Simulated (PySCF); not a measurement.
**CCl3 (SMILES Cl[C](Cl)Cl): ROCCSD(T)/STO-6G**

Aim: the vertical doublet–quartet gap of CCl3 at ROCCSD(T)/STO-6G, from 2 runs. The job is set up through a Python script.

The calculation is run with PySCF 2.14.0.

7 further runs of the same task are left out: 1 that didn't finish, 6 set aside as unsound or not needed.

## Step 1: The structure to begin with

CCl3: 4 atoms, total charge 0, spin state doublet. SMILES: `Cl[C](Cl)Cl`. The shape is that of a GFN2-xTB optimisation.

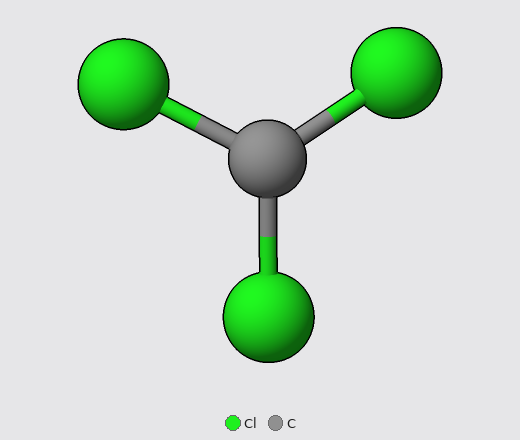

Viewed from a chosen angle; chlorine green, carbon grey.

## Step 2: The energy at ROCCSD(T)/STO-6G

Contents of input.py:

```python
# Cl[C](Cl)Cl
from pyscf import gto, scf, cc

molecule = gto.M(
    atom='''
Cl     1.708936    -1.152733     2.411801
C      0.240146    -0.258174    -0.324220
Cl    -2.775970    -1.340061    -0.740886
Cl     0.826887     2.750969    -1.346676
''',
    verbose=3,
    max_memory=1860,
    spin=1,
    basis='sto-6g',
    unit='bohr',
)

mf = scf.ROHF(molecule)
mf.conv_tol = 1e-10
mf.kernel()
if not mf.converged:
    mf = mf.newton().run(mf.mo_coeff, mf.mo_occ)

mycc = cc.CCSD(mf, frozen=16)
mycc.kernel()
e_t = mycc.ccsd_t()
energy = mycc.e_tot + e_t
print('E(%s) = %.9f' % ('CCSD(T)', energy))
```

Started as:

```sh
$ OMP_NUM_THREADS=1 python input.py
```

The program printed:

```text
converged SCF energy = -1411.65834878942

WARN: RCCSD method does not support ROHF method. ROHF object is converted to UHF object and UCCSD method is called.

E(UCCSD) = -1411.745854168994  E_corr = -0.08750537957390994
UCCSD(T) correction = -0.00201461157517741
E(CCSD(T)) = -1411.747868781
```

Wall time 1.9 s (1 thread of Arm Neoverse V1, shared host); peak memory 0.12 GiB.

## Step 3: The quartet

Contents of input.py:

```python
from pyscf import gto, scf, cc

system = gto.M(
    atom='''
Cl     1.708936    -1.152733     2.411801
C      0.240146    -0.258174    -0.324220
Cl    -2.775970    -1.340061    -0.740886
Cl     0.826887     2.750969    -1.346676
''',
    max_memory=1860,
    spin=3,
    verbose=4,
    unit='bohr',
    basis='sto-6g',
    charge=0,
)

mf = scf.ROHF(system)
mf.conv_tol = 1e-10
mf.kernel()
if not mf.converged:
    mf = mf.newton().run(mf.mo_coeff, mf.mo_occ)

mycc = cc.CCSD(mf, frozen=16)
mycc.kernel()
e_t = mycc.ccsd_t()
e_tot = mycc.e_tot + e_t
print('E = %.10f Eh' % e_tot)
```

Started as:

```sh
$ OMP_NUM_THREADS=1 python input.py
```

The program printed:

```text
PySCF version 2.14.0

[INPUT] num. atoms = 4
[INPUT] num. electrons = 57
[INPUT] charge = 0
[INPUT] spin (= nelec alpha-beta = 2S) = 3
[INPUT] symmetry False subgroup None
[INPUT] Mole.unit = bohr
[INPUT] Symbol           X                Y                Z      unit          X                Y                Z       unit  Magmom
[INPUT]  1 Cl     0.904329986121  -0.610000033875   1.276270126474 AA    1.708936000000  -1.152733000000   2.411801000000 Bohr   0.0
[INPUT]  2 C      0.127079790494  -0.136619797252  -0.171569835324 AA    0.240146000000  -0.258174000000  -0.324220000000 Bohr   0.0
[INPUT]  3 Cl    -1.468980062198  -0.709129742443  -0.392059987090 AA   -2.775970000000  -1.340061000000  -0.740886000000 Bohr   0.0
[INPUT]  4 Cl     0.437569756406   1.455750102747  -0.712630249693 AA    0.826887000000   2.750969000000  -1.346676000000 Bohr   0.0

nuclear repulsion = 252.705595725993
number of shells = 18
number of NR pGTOs = 192
number of NR cGTOs = 32
basis = sto-6g
ecp = {}

[... 45 lines left out ...]
converged SCF energy = -1411.31868654435
[... 1 line left out ...]
WARN: RCCSD method does not support ROHF method. ROHF object is converted to UHF object and UCCSD method is called.
[... 12 lines left out ...]
Init t2, MP2 energy = -0.0706286294654378
[... 26 lines left out ...]
UCCSD converged
[... 2 lines left out ...]
E = -1411.4346355330 Eh
```

It took 2 s on 1 thread of Arm Neoverse V1, shared host; peak memory 0.12 GiB.

## Step 4: Results

At ROCCSD(T)/STO-6G, 16 core orbitals frozen:

| quantity | value |
| --- | --- |
| doublet: total energy | -1411.74787 Eh |
| doublet: dipole moment (Hartree–Fock density) | 0.31 D |
| doublet: correlation energy (16 core orbitals frozen) | -89.5 mEh |
| doublet: (T) correction | -2.01 mEh |
| doublet: ⟨S²⟩ of the reference determinant | 0.750 |
| doublet: T1 diagnostic | 0.012 |
| quartet: total energy | -1411.43464 Eh |
| quartet: dipole moment (Hartree–Fock density) | 0.72 D |
| quartet: correlation energy (16 core orbitals frozen) | -115.9 mEh |
| quartet: (T) correction | -9.03 mEh |
| quartet: ⟨S²⟩ of the reference determinant | 3.750 |
| quartet: T1 diagnostic | 0.011 |
| vertical energy of the quartet above the doublet | 8.524 eV |

What this shows: At this shape the quartet lies 8.52 eV (197 kcal/mol) above the doublet. In a minimal basis such a difference can be off by several eV, whatever the method. The triples (doublet) make up 2.3 % of the correlation energy. The triples (quartet) make up 7.8 % of the correlation energy.
